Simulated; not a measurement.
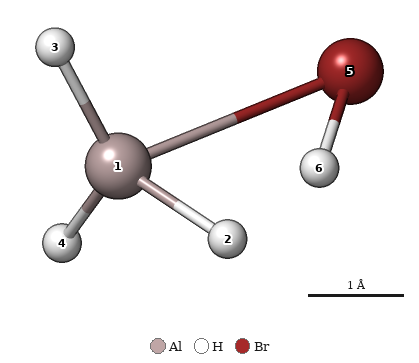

**Figure 1.** The starting structure (ball-and-stick view, seen at a tilt; atoms are numbered from 1 in the order of the input). Sticks mark near contacts. Bond lengths as drawn: Al–Br 2.82 Å, Al–H 1.58 to 1.63 Å and Br–H 1.52 Å.

## AlH4Br: molecular dynamics (part 1 of 3)

AlH4Br, computed with RKS B3LYP/def2-SVP.

It belongs to a series of runs on one base structure; here: dynamics from the highest image of the converged band. Figures and captions count atoms from 1; the log counts them from 0 in places.

Output
```
Engine: dft, x86_64-unknown-linux-gnu
Functional definition: B3LYP
  parameter a0 = 0.2
  parameter ax = 0.72
  parameter ac = 0.81
  exchange = (1 - a0 - ax)*slater_x + ax*b88_x + a0*exact_x
  correlation = (1 - ac)*vwn_rpa_c + ac*lyp_c
722 factors; integrals over basis functions are off by at most 3.8e-4 eV
mean field evaluation 1: about -76698.0620 eV, gradient 1.2e1 eV
mean field evaluation 2: about -76698.4993 eV, gradient 5.4e0 eV
mean field evaluation 4: about -76698.5879 eV, gradient 1.6e-1 eV
mean field evaluation 8: about -76698.5902 eV, gradient 2.0e-2 eV
mean field -76698.59024438 eV, -2818.6212033093 hartree, gradient 1.3e-5 eV, S^2 0.000000; 0 other end points of the search recorded, 0 dependent functions left out
the calculation of the forces begins
reference -76698.59048759 eV, -2818.6212122472 hartree; 26, 26 occupied and 44, 44 virtual orbitals, 722 factors
md step     0: t =     0.00 fs  T =   300.0 K  F+E_penalty+E_count = -76698.59024438 eV  E_kin = 0.155112 eV  conserved = -76698.43513238 eV  (23 SCF iters)
these checks for a lower state are left out or cut short: starts, cluster_reference, orbital_swaps, neighbouring_geometries, increment
722 factors; integrals over basis functions are off by at most 3.7e-4 eV
mean field evaluation 16: about -76698.5857 eV, gradient 1.0e-3 eV
mean field -76698.58755524 eV, -2818.6211044852 hartree, gradient 1.9e-5 eV, S^2 0.000000; 0 other end points of the search recorded, 0 dependent functions left out
the calculation of the forces begins
reference -76698.58779865 eV, -2818.6211134304 hartree; 26, 26 occupied and 44, 44 virtual orbitals, 722 factors
md step     1: t =     0.50 fs  T =   294.9 K  F+E_penalty+E_count = -76698.58755524 eV  E_kin = 0.152452 eV  conserved = -76698.43510344 eV  (22 SCF iters)
[... from here on the SCF iterations and repeated set-up lines of each step are left out, up to the last step ...]
md step     2: t =     1.00 fs  T =   280.3 K  F+E_penalty+E_count = -76698.57998419 eV  E_kin = 0.144941 eV  conserved = -76698.43504341 eV  (23 SCF iters)
md step     3: t =     1.50 fs  T =   258.2 K  F+E_penalty+E_count = -76698.56844218 eV  E_kin = 0.133480 eV  conserved = -76698.43496212 eV  (22 SCF iters)
md step     4: t =     2.00 fs  T =   230.8 K  F+E_penalty+E_count = -76698.55418841 eV  E_kin = 0.119318 eV  conserved = -76698.43487016 eV  (23 SCF iters)
md step     5: t =     2.50 fs  T =   200.9 K  F+E_penalty+E_count = -76698.53866246 eV  E_kin = 0.103885 eV  conserved = -76698.43477784 eV  (22 SCF iters)
md step     6: t =     3.00 fs  T =   171.4 K  F+E_penalty+E_count = -76698.52332069 eV  E_kin = 0.088627 eV  conserved = -76698.43469408 eV  (21 SCF iters)
md step     7: t =     3.50 fs  T =   144.8 K  F+E_penalty+E_count = -76698.50949160 eV  E_kin = 0.074865 eV  conserved = -76698.43462615 eV  (20 SCF iters)
md step     8: t =     4.00 fs  T =   123.2 K  F+E_penalty+E_count = -76698.49825779 eV  E_kin = 0.063679 eV  conserved = -76698.43457913 eV  (20 SCF iters)
md step     9: t =     4.50 fs  T =   107.9 K  F+E_penalty+E_count = -76698.49037035 eV  E_kin = 0.055814 eV  conserved = -76698.43455624 eV  (20 SCF iters)
md step    10: t =     5.00 fs  T =    99.9 K  F+E_penalty+E_count = -76698.48619618 eV  E_kin = 0.051638 eV  conserved = -76698.43455866 eV  (20 SCF iters)
md step    11: t =     5.50 fs  T =    98.9 K  F+E_penalty+E_count = -76698.48569898 eV  E_kin = 0.051114 eV  conserved = -76698.43458540 eV  (21 SCF iters)
md step    12: t =     6.00 fs  T =   104.1 K  F+E_penalty+E_count = -76698.48845343 eV  E_kin = 0.053820 eV  conserved = -76698.43463376 eV  (21 SCF iters)
md step    13: t =     6.50 fs  T =   114.1 K  F+E_penalty+E_count = -76698.49369025 eV  E_kin = 0.058991 eV  conserved = -76698.43469938 eV  (22 SCF iters)
md step    14: t =     7.00 fs  T =   126.9 K  F+E_penalty+E_count = -76698.50037031 eV  E_kin = 0.065594 eV  conserved = -76698.43477586 eV  (22 SCF iters)
md step    15: t =     7.50 fs  T =   140.1 K  F+E_penalty+E_count = -76698.50728760 eV  E_kin = 0.072432 eV  conserved = -76698.43485563 eV  (22 SCF iters)
md step    16: t =     8.00 fs  T =   151.4 K  F+E_penalty+E_count = -76698.51319564 eV  E_kin = 0.078266 eV  conserved = -76698.43492955 eV  (22 SCF iters)
md step    17: t =     8.50 fs  T =   158.5 K  F+E_penalty+E_count = -76698.51695444 eV  E_kin = 0.081967 eV  conserved = -76698.43498776 eV  (21 SCF iters)
md step    18: t =     9.00 fs  T =   159.9 K  F+E_penalty+E_count = -76698.51768684 eV  E_kin = 0.082666 eV  conserved = -76698.43502059 eV  (20 SCF iters)
md step    19: t =     9.50 fs  T =   154.5 K  F+E_penalty+E_count = -76698.51492846 eV  E_kin = 0.079908 eV  conserved = -76698.43502019 eV  (23 SCF iters)
md step    20: t =    10.00 fs  T =   142.7 K  F+E_penalty+E_count = -76698.50874739 eV  E_kin = 0.073765 eV  conserved = -76698.43498266 eV  (24 SCF iters)
md step    21: t =    10.50 fs  T =   125.5 K  F+E_penalty+E_count = -76698.49980237 eV  E_kin = 0.064894 eV  conserved = -76698.43490872 eV  (23 SCF iters)
md step    22: t =    11.00 fs  T =   105.4 K  F+E_penalty+E_count = -76698.48931503 eV  E_kin = 0.054508 eV  conserved = -76698.43480698 eV  (20 SCF iters)
md step    23: t =    11.50 fs  T =    85.6 K  F+E_penalty+E_count = -76698.47893104 eV  E_kin = 0.044238 eV  conserved = -76698.43469274 eV  (21 SCF iters)
md step    24: t =    12.00 fs  T =    69.4 K  F+E_penalty+E_count = -76698.47047671 eV  E_kin = 0.035891 eV  conserved = -76698.43458553 eV  (20 SCF iters)
md step    25: t =    12.50 fs  T =    60.2 K  F+E_penalty+E_count = -76698.46564603 eV  E_kin = 0.031139 eV  conserved = -76698.43450741 eV  (20 SCF iters)
md step    26: t =    13.00 fs  T =    60.3 K  F+E_penalty+E_count = -76698.46567190 eV  E_kin = 0.031197 eV  conserved = -76698.43447465 eV  (20 SCF iters)
md step    27: t =    13.50 fs  T =    70.7 K  F+E_penalty+E_count = -76698.47106923 eV  E_kin = 0.036574 eV  conserved = -76698.43449527 eV  (20 SCF iters)
md step    28: t =    14.00 fs  T =    90.8 K  F+E_penalty+E_count = -76698.48151109 eV  E_kin = 0.046945 eV  conserved = -76698.43456624 eV  (20 SCF iters)
md step    29: t =    14.50 fs  T =   118.4 K  F+E_penalty+E_count = -76698.49587558 eV  E_kin = 0.061201 eV  conserved = -76698.43467487 eV  (21 SCF iters)
md step    30: t =    15.00 fs  T =   150.2 K  F+E_penalty+E_count = -76698.51244792 eV  E_kin = 0.077648 eV  conserved = -76698.43480012 eV  (22 SCF iters)
md step    31: t =    15.50 fs  T =   182.4 K  F+E_penalty+E_count = -76698.52923154 eV  E_kin = 0.094310 eV  conserved = -76698.43492108 eV  (22 SCF iters)
md step    32: t =    16.00 fs  T =   211.3 K  F+E_penalty+E_count = -76698.54428028 eV  E_kin = 0.109261 eV  conserved = -76698.43501943 eV  (23 SCF iters)
md step    33: t =    16.50 fs  T =   233.8 K  F+E_penalty+E_count = -76698.55598752 eV  E_kin = 0.120905 eV  conserved = -76698.43508265 eV  (23 SCF iters)
md step    34: t =    17.00 fs  T =   247.9 K  F+E_penalty+E_count = -76698.56328312 eV  E_kin = 0.128176 eV  conserved = -76698.43510697 eV  (23 SCF iters)
md step    35: t =    17.50 fs  T =   252.6 K  F+E_penalty+E_count = -76698.56571394 eV  E_kin = 0.130621 eV  conserved = -76698.43509317 eV  (22 SCF iters)
md step    36: t =    18.00 fs  T =   248.3 K  F+E_penalty+E_count = -76698.56342968 eV  E_kin = 0.128382 eV  conserved = -76698.43504780 eV  (22 SCF iters)
md step    37: t =    18.50 fs  T =   236.2 K  F+E_penalty+E_count = -76698.55708891 eV  E_kin = 0.122109 eV  conserved = -76698.43497972 eV  (22 SCF iters)
md step    38: t =    19.00 fs  T =   218.2 K  F+E_penalty+E_count = -76698.54772280 eV  E_kin = 0.112824 eV  conserved = -76698.43489866 eV  (22 SCF iters)
md step    39: t =    19.50 fs  T =   196.8 K  F+E_penalty+E_count = -76698.53658140 eV  E_kin = 0.101767 eV  conserved = -76698.43481419 eV  (22 SCF iters)
md step    40: t =    20.00 fs  T =   174.5 K  F+E_penalty+E_count = -76698.52498244 eV  E_kin = 0.090248 eV  conserved = -76698.43473460 eV  (22 SCF iters)
md step    41: t =    20.50 fs  T =   153.8 K  F+E_penalty+E_count = -76698.51417613 eV  E_kin = 0.079509 eV  conserved = -76698.43466690 eV  (21 SCF iters)
md step    42: t =    21.00 fs  T =   136.6 K  F+E_penalty+E_count = -76698.50523120 eV  E_kin = 0.070615 eV  conserved = -76698.43461632 eV  (20 SCF iters)
md step    43: t =    21.50 fs  T =   124.5 K  F+E_penalty+E_count = -76698.49894653 eV  E_kin = 0.064360 eV  conserved = -76698.43458672 eV  (23 SCF iters)
md step    44: t =    22.00 fs  T =   118.4 K  F+E_penalty+E_count = -76698.49578830 eV  E_kin = 0.061208 eV  conserved = -76698.43458027 eV  (21 SCF iters)
md step    45: t =    22.50 fs  T =   118.5 K  F+E_penalty+E_count = -76698.49585472 eV  E_kin = 0.061257 eV  conserved = -76698.43459758 eV  (20 SCF iters)
md step    46: t =    23.00 fs  T =   124.2 K  F+E_penalty+E_count = -76698.49886842 eV  E_kin = 0.064231 eV  conserved = -76698.43463700 eV  (21 SCF iters)
md step    47: t =    23.50 fs  T =   134.4 K  F+E_penalty+E_count = -76698.50420027 eV  E_kin = 0.069505 eV  conserved = -76698.43469532 eV  (20 SCF iters)
md step    48: t =    24.00 fs  T =   147.3 K  F+E_penalty+E_count = -76698.51092360 eV  E_kin = 0.076156 eV  conserved = -76698.43476762 eV  (20 SCF iters)
md step    49: t =    24.50 fs  T =   160.6 K  F+E_penalty+E_count = -76698.51790014 eV  E_kin = 0.083054 eV  conserved = -76698.43484646 eV  (22 SCF iters)
md step    50: t =    25.00 fs  T =   172.1 K  F+E_penalty+E_count = -76698.52389852 eV  E_kin = 0.088976 eV  conserved = -76698.43492294 eV  (22 SCF iters)
md step    51: t =    25.50 fs  T =   179.4 K  F+E_penalty+E_count = -76698.52773818 eV  E_kin = 0.092751 eV  conserved = -76698.43498703 eV  (22 SCF iters)
md step    52: t =    26.00 fs  T =   180.7 K  F+E_penalty+E_count = -76698.52845036 eV  E_kin = 0.093422 eV  conserved = -76698.43502819 eV  (22 SCF iters)
md step    53: t =    26.50 fs  T =   174.8 K  F+E_penalty+E_count = -76698.52544024 eV  E_kin = 0.090403 eV  conserved = -76698.43503742 eV  (23 SCF iters)
md step    54: t =    27.00 fs  T =   161.7 K  F+E_penalty+E_count = -76698.51862497 eV  E_kin = 0.083616 eV  conserved = -76698.43500877 eV  (23 SCF iters)
md step    55: t =    27.50 fs  T =   142.3 K  F+E_penalty+E_count = -76698.50851964 eV  E_kin = 0.073577 eV  conserved = -76698.43494247 eV  (23 SCF iters)
md step    56: t =    28.00 fs  T =   118.7 K  F+E_penalty+E_count = -76698.49623471 eV  E_kin = 0.061391 eV  conserved = -76698.43484381 eV  (23 SCF iters)
md step    57: t =    28.50 fs  T =    94.1 K  F+E_penalty+E_count = -76698.48337197 eV  E_kin = 0.048645 eV  conserved = -76698.43472691 eV  (21 SCF iters)
md step    58: t =    29.00 fs  T =    71.9 K  F+E_penalty+E_count = -76698.47180405 eV  E_kin = 0.037193 eV  conserved = -76698.43461114 eV  (20 SCF iters)
md step    59: t =    29.50 fs  T =    55.8 K  F+E_penalty+E_count = -76698.46337004 eV  E_kin = 0.028853 eV  conserved = -76698.43451740 eV  (20 SCF iters)
md step    60: t =    30.00 fs  T =    48.5 K  F+E_penalty+E_count = -76698.45954381 eV  E_kin = 0.025078 eV  conserved = -76698.43446564 eV  (20 SCF iters)
md step    61: t =    30.50 fs  T =    51.6 K  F+E_penalty+E_count = -76698.46114155 eV  E_kin = 0.026675 eV  conserved = -76698.43446610 eV  (20 SCF iters)
md step    62: t =    31.00 fs  T =    65.1 K  F+E_penalty+E_count = -76698.46815509 eV  E_kin = 0.033636 eV  conserved = -76698.43451912 eV  (20 SCF iters)
md step    63: t =    31.50 fs  T =    87.3 K  F+E_penalty+E_count = -76698.47974747 eV  E_kin = 0.045133 eV  conserved = -76698.43461488 eV  (20 SCF iters)
md step    64: t =    32.00 fs  T =   115.4 K  F+E_penalty+E_count = -76698.49441233 eV  E_kin = 0.059679 eV  conserved = -76698.43473371 eV  (21 SCF iters)
md step    65: t =    32.50 fs  T =   145.8 K  F+E_penalty+E_count = -76698.51026213 eV  E_kin = 0.075407 eV  conserved = -76698.43485484 eV  (24 SCF iters)
md step    66: t =    33.00 fs  T =   174.8 K  F+E_penalty+E_count = -76698.52535903 eV  E_kin = 0.090400 eV  conserved = -76698.43495856 eV  (22 SCF iters)
md step    67: t =    33.50 fs  T =   199.2 K  F+E_penalty+E_count = -76698.53802294 eV  E_kin = 0.102992 eV  conserved = -76698.43503057 eV  (23 SCF iters)
md step    68: t =    34.00 fs  T =   216.6 K  F+E_penalty+E_count = -76698.54705669 eV  E_kin = 0.111992 eV  conserved = -76698.43506503 eV  (22 SCF iters)
md step    69: t =    34.50 fs  T =   225.9 K  F+E_penalty+E_count = -76698.55185690 eV  E_kin = 0.116796 eV  conserved = -76698.43506131 eV  (23 SCF iters)
md step    70: t =    35.00 fs  T =   227.1 K  F+E_penalty+E_count = -76698.55242313 eV  E_kin = 0.117398 eV  conserved = -76698.43502496 eV  (22 SCF iters)
md step    71: t =    35.50 fs  T =   221.1 K  F+E_penalty+E_count = -76698.54927837 eV  E_kin = 0.114314 eV  conserved = -76698.43496461 eV  (22 SCF iters)
md step    72: t =    36.00 fs  T =   209.7 K  F+E_penalty+E_count = -76698.54333721 eV  E_kin = 0.108447 eV  conserved = -76698.43489023 eV  (22 SCF iters)
md step    73: t =    36.50 fs  T =   195.2 K  F+E_penalty+E_count = -76698.53574983 eV  E_kin = 0.100938 eV  conserved = -76698.43481165 eV  (21 SCF iters)
md step    74: t =    37.00 fs  T =   179.9 K  F+E_penalty+E_count = -76698.52774569 eV  E_kin = 0.093008 eV  conserved = -76698.43473757 eV  (20 SCF iters)
md step    75: t =    37.50 fs  T =   166.0 K  F+E_penalty+E_count = -76698.52049250 eV  E_kin = 0.085817 eV  conserved = -76698.43467524 eV  (20 SCF iters)
md step    76: t =    38.00 fs  T =   155.4 K  F+E_penalty+E_count = -76698.51497885 eV  E_kin = 0.080349 eV  conserved = -76698.43462990 eV  (20 SCF iters)
md step    77: t =    38.50 fs  T =   149.5 K  F+E_penalty+E_count = -76698.51192557 eV  E_kin = 0.077320 eV  conserved = -76698.43460519 eV  (20 SCF iters)
md step    78: t =    39.00 fs  T =   149.2 K  F+E_penalty+E_count = -76698.51172606 eV  E_kin = 0.077123 eV  conserved = -76698.43460288 eV  (20 SCF iters)
md step    79: t =    39.50 fs  T =   154.3 K  F+E_penalty+E_count = -76698.51441678 eV  E_kin = 0.079794 eV  conserved = -76698.43462292 eV  (20 SCF iters)
md step    80: t =    40.00 fs  T =   164.4 K  F+E_penalty+E_count = -76698.51967819 eV  E_kin = 0.085015 eV  conserved = -76698.43466341 eV  (20 SCF iters)
md step    81: t =    40.50 fs  T =   178.2 K  F+E_penalty+E_count = -76698.52686629 eV  E_kin = 0.092146 eV  conserved = -76698.43472062 eV  (20 SCF iters)
md step    82: t =    41.00 fs  T =   194.0 K  F+E_penalty+E_count = -76698.53507434 eV  E_kin = 0.100285 eV  conserved = -76698.43478896 eV  (22 SCF iters)
md step    83: t =    41.50 fs  T =   209.6 K  F+E_penalty+E_count = -76698.54322357 eV  E_kin = 0.108362 eV  conserved = -76698.43486153 eV  (23 SCF iters)
md step    84: t =    42.00 fs  T =   222.9 K  F+E_penalty+E_count = -76698.55017700 eV  E_kin = 0.115247 eV  conserved = -76698.43493015 eV  (22 SCF iters)
md step    85: t =    42.50 fs  T =   231.9 K  F+E_penalty+E_count = -76698.55487000 eV  E_kin = 0.119884 eV  conserved = -76698.43498635 eV  (22 SCF iters)
md step    86: t =    43.00 fs  T =   234.8 K  F+E_penalty+E_count = -76698.55644467 eV  E_kin = 0.121423 eV  conserved = -76698.43502214 eV  (22 SCF iters)
md step    87: t =    43.50 fs  T =   230.8 K  F+E_penalty+E_count = -76698.55437427 eV  E_kin = 0.119343 eV  conserved = -76698.43503138 eV  (22 SCF iters)
md step    88: t =    44.00 fs  T =   219.6 K  F+E_penalty+E_count = -76698.54855941 eV  E_kin = 0.113549 eV  conserved = -76698.43501040 eV  (24 SCF iters)
md step    89: t =    44.50 fs  T =   202.0 K  F+E_penalty+E_count = -76698.53938038 eV  E_kin = 0.104421 eV  conserved = -76698.43495931 eV  (23 SCF iters)
md step    90: t =    45.00 fs  T =   179.5 K  F+E_penalty+E_count = -76698.52769002 eV  E_kin = 0.092807 eV  conserved = -76698.43488320 eV  (23 SCF iters)
md step    91: t =    45.50 fs  T =   154.6 K  F+E_penalty+E_count = -76698.51473384 eV  E_kin = 0.079943 eV  conserved = -76698.43479039 eV  (21 SCF iters)
md step    92: t =    46.00 fs  T =   130.2 K  F+E_penalty+E_count = -76698.50200362 eV  E_kin = 0.067309 eV  conserved = -76698.43469444 eV  (21 SCF iters)
md step    93: t =    46.50 fs  T =   109.1 K  F+E_penalty+E_count = -76698.49102759 eV  E_kin = 0.056417 eV  conserved = -76698.43461044 eV  (22 SCF iters)
md step    94: t =    47.00 fs  T =    94.0 K  F+E_penalty+E_count = -76698.48313398 eV  E_kin = 0.048581 eV  conserved = -76698.43455308 eV  (21 SCF iters)
md step    95: t =    47.50 fs  T =    86.4 K  F+E_penalty+E_count = -76698.47922717 eV  E_kin = 0.044695 eV  conserved = -76698.43453190 eV  (20 SCF iters)
md step    96: t =    48.00 fs  T =    87.2 K  F+E_penalty+E_count = -76698.47963435 eV  E_kin = 0.045083 eV  conserved = -76698.43455175 eV  (20 SCF iters)
md step    97: t =    48.50 fs  T =    95.6 K  F+E_penalty+E_count = -76698.48405058 eV  E_kin = 0.049444 eV  conserved = -76698.43460631 eV  (21 SCF iters)
md step    98: t =    49.00 fs  T =   110.1 K  F+E_penalty+E_count = -76698.49161766 eV  E_kin = 0.056933 eV  conserved = -76698.43468443 eV  (20 SCF iters)
md step    99: t =    49.50 fs  T =   128.3 K  F+E_penalty+E_count = -76698.50110120 eV  E_kin = 0.066331 eV  conserved = -76698.43477059 eV  (20 SCF iters)
md step   100: t =    50.00 fs  T =   147.5 K  F+E_penalty+E_count = -76698.51113070 eV  E_kin = 0.076281 eV  conserved = -76698.43484923 eV  (20 SCF iters)
md step   101: t =    50.50 fs  T =   165.4 K  F+E_penalty+E_count = -76698.52044037 eV  E_kin = 0.085532 eV  conserved = -76698.43490806 eV  (22 SCF iters)
md step   102: t =    51.00 fs  T =   180.1 K  F+E_penalty+E_count = -76698.52805991 eV  E_kin = 0.093119 eV  conserved = -76698.43494092 eV  (22 SCF iters)
md step   103: t =    51.50 fs  T =   190.5 K  F+E_penalty+E_count = -76698.53342050 eV  E_kin = 0.098474 eV  conserved = -76698.43494684 eV  (22 SCF iters)
md step   104: t =    52.00 fs  T =   196.2 K  F+E_penalty+E_count = -76698.53637398 eV  E_kin = 0.101444 eV  conserved = -76698.43492970 eV  (22 SCF iters)
md step   105: t =    52.50 fs  T =   197.7 K  F+E_penalty+E_count = -76698.53713771 eV  E_kin = 0.102241 eV  conserved = -76698.43489632 eV  (22 SCF iters)
md step   106: t =    53.00 fs  T =   196.0 K  F+E_penalty+E_count = -76698.53619365 eV  E_kin = 0.101339 eV  conserved = -76698.43485431 eV  (22 SCF iters)
md step   107: t =    53.50 fs  T =   192.2 K  F+E_penalty+E_count = -76698.53417244 eV  E_kin = 0.099362 eV  conserved = -76698.43481057 eV  (22 SCF iters)
md step   108: t =    54.00 fs  T =   187.6 K  F+E_penalty+E_count = -76698.53174777 eV  E_kin = 0.096978 eV  conserved = -76698.43476978 eV  (22 SCF iters)
md step   109: t =    54.50 fs  T =   183.4 K  F+E_penalty+E_count = -76698.52955982 eV  E_kin = 0.094825 eV  conserved = -76698.43473463 eV  (22 SCF iters)
md step   110: t =    55.00 fs  T =   180.8 K  F+E_penalty+E_count = -76698.52817228 eV  E_kin = 0.093467 eV  conserved = -76698.43470543 eV  (22 SCF iters)
md step   111: t =    55.50 fs  T =   180.6 K  F+E_penalty+E_count = -76698.52806126 eV  E_kin = 0.093380 eV  conserved = -76698.43468155 eV  (23 SCF iters)
md step   112: t =    56.00 fs  T =   183.7 K  F+E_penalty+E_count = -76698.52962107 eV  E_kin = 0.094959 eV  conserved = -76698.43466252 eV  (22 SCF iters)
md step   113: t =    56.50 fs  T =   190.5 K  F+E_penalty+E_count = -76698.53316778 eV  E_kin = 0.098519 eV  conserved = -76698.43464868 eV  (22 SCF iters)
```

Timing: the B3LYP/def2-SVP dynamics run behind this (6 atoms in its input) took 5 min of wall time on one thread of Intel Xeon Platinum 8488C (Sapphire Rapids), with a peak memory of 0.15 GiB. Launch command: `dft run input.yaml --threads 1 --pin off --max-ram 2048MiB --backend cpu --events-out ev --progress --plain --runs-dir out`. The host was shared with other jobs. The program was a development build.
